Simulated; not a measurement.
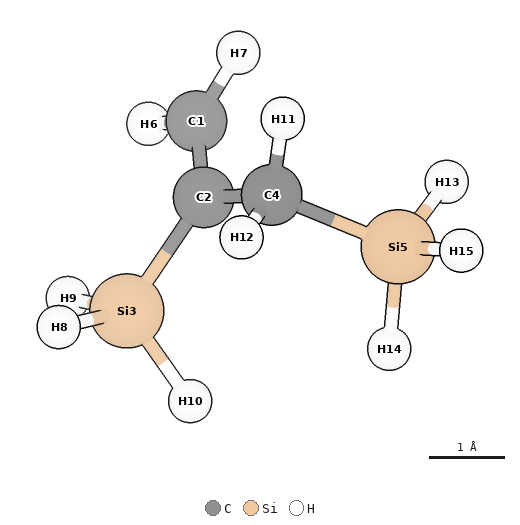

The structure (ball-and-stick view, seen at a tilt; atoms are numbered from 1 in the order of the input). Bond lengths as drawn: C–C 1.33 to 1.50 Å, C–H 1.08 to 1.10 Å, C–Si 1.87 to 1.89 Å and H–Si 1.49 Å.

## Two runs on C3H10Si2

System: C3H10Si2, SMILES C=C([SiH3])C[SiH3].
Method of run A: RKS PBE0-D4/def2-TZVPP.

The geometry comes from this level: PBE0-D4/def2-TZVP. Text and figures count atoms from 1; the logs count them from 0 in places.

**Input, run A**
```yaml
crystal:
  periodic: [false, false, false]
  atoms:
    - {symbol: C, position_ang: [-0.132171, 0.057971, 1.894380]}
    - {symbol: C, position_ang: [-0.390154, -0.193659, 0.609699]}
    - {symbol: Si, position_ang: [-1.994273, 0.417477, -0.132683]}
    - {symbol: C, position_ang: [0.567519, -0.952443, -0.261663]}
    - {symbol: Si, position_ang: [1.769859, 0.207271, -1.140359]}
    - {symbol: H, position_ang: [-0.816292, 0.625592, 2.515676]}
    - {symbol: H, position_ang: [0.776429, -0.298155, 2.376619]}
    - {symbol: H, position_ang: [-2.798786, -0.742110, -0.609000]}
    - {symbol: H, position_ang: [-2.761212, 1.169616, 0.893314]}
    - {symbol: H, position_ang: [-1.744794, 1.293965, -1.309235]}
    - {symbol: H, position_ang: [1.165718, -1.653205, 0.331045]}
    - {symbol: H, position_ang: [0.044115, -1.542193, -1.021630]}
    - {symbol: H, position_ang: [2.625468, 0.882610, -0.129881]}
    - {symbol: H, position_ang: [1.031093, 1.240081, -1.912554]}
    - {symbol: H, position_ang: [2.635781, -0.563519, -2.074328]}
basis:
  gaussian: {orbitals: def2-TZVPP}
hamiltonian: {xc: pbe0, dispersion: d4}
output: {orbitals: {seedname: orbitals}}
```

Hardware: 4 CPU threads, shared host.

**Output (run A)**
```
Functional definition: PBE0
  parameter a = 0.25
  parameter kappa = 0.804
  parameter beta = 0.06672455060314922
  exchange = (1 - a)*pbe_x(kappa = kappa, mu = beta*pi^2/3) + a*exact_x
  correlation = pbe_c(beta = beta)
1712 factors; their error is unknown
mean field evaluation 1: about -19011.3132 eV, gradient 5.8e1 eV
mean field evaluation 2: about -19004.7580 eV, gradient 7.4e1 eV
mean field evaluation 4: about -19019.2683 eV, gradient 6.3e0 eV
mean field evaluation 8: about -19019.3571 eV, gradient 3.2e-1 eV
mean field evaluation 16: about -19019.3857 eV, gradient 9.3e-5 eV
mean field -19019.38565372 eV, -698.9495309716 hartree, gradient 2.8e-5 eV, S^2 0.000000; 0 other end points of the search recorded, 0 dependent functions left out
reference -19019.38569323 eV, -698.9495324234 hartree; 28, 28 occupied and 289, 289 virtual orbitals, 1712 factors
Total energy: -19019.70540510 eV, -698.9612816182 hartree
```

The input of run B differs as follows (lines with − go, lines with + come):
```diff
-  gaussian: {orbitals: def2-TZVPP}
+  gaussian: {orbitals: def2-SVP}
```

What does this change do to the results?

The total energy of run B is 208.1 kcal/mol higher, which measures the change of settings and not a stability. The LUMO goes from −0.45 to −0.28 eV. The basis functions go from 317 to 128.

**Output (run B)**
```
Functional definition: PBE0
  parameter a = 0.25
  parameter kappa = 0.804
  parameter beta = 0.06672455060314922
  exchange = (1 - a)*pbe_x(kappa = kappa, mu = beta*pi^2/3) + a*exact_x
  correlation = pbe_c(beta = beta)
1446 factors; their error is unknown
mean field evaluation 1: about -19004.7274 eV, gradient 4.6e1 eV
mean field evaluation 2: about -19001.9882 eV, gradient 5.5e1 eV
mean field evaluation 4: about -19010.2459 eV, gradient 3.6e0 eV
mean field evaluation 8: about -19010.2766 eV, gradient 3.9e-2 eV
mean field evaluation 16: about -19010.3614 eV, gradient 6.3e-5 eV
mean field -19010.36142965 eV, -698.6178968538 hartree, gradient 6.3e-5 eV, S^2 0.000000; 0 other end points of the search recorded, 0 dependent functions left out
reference -19010.36146175 eV, -698.6178980337 hartree; 28, 28 occupied and 100, 100 virtual orbitals, 1446 factors
Total energy: -19010.68117363 eV, -698.6296472284 hartree
```

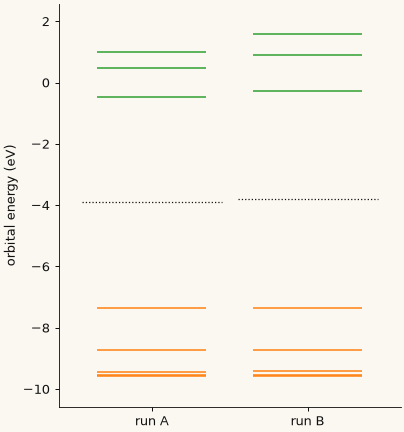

The five highest filled and three lowest empty orbital energies of the two runs; the dotted lines part filled from empty levels. The HOMO–LUMO gap is 6.91 eV in run A and 7.06 eV in run B.

**The two runs side by side**

```csv
quantity,run A,run B
outcome,converged,converged
total energy (hartree),−698.961282,−698.629647
HOMO (eV),−7.37,−7.34
LUMO (eV),−0.45,−0.28
basis functions,317,128
wall time (shared host),7.5 s,1.2 s
```
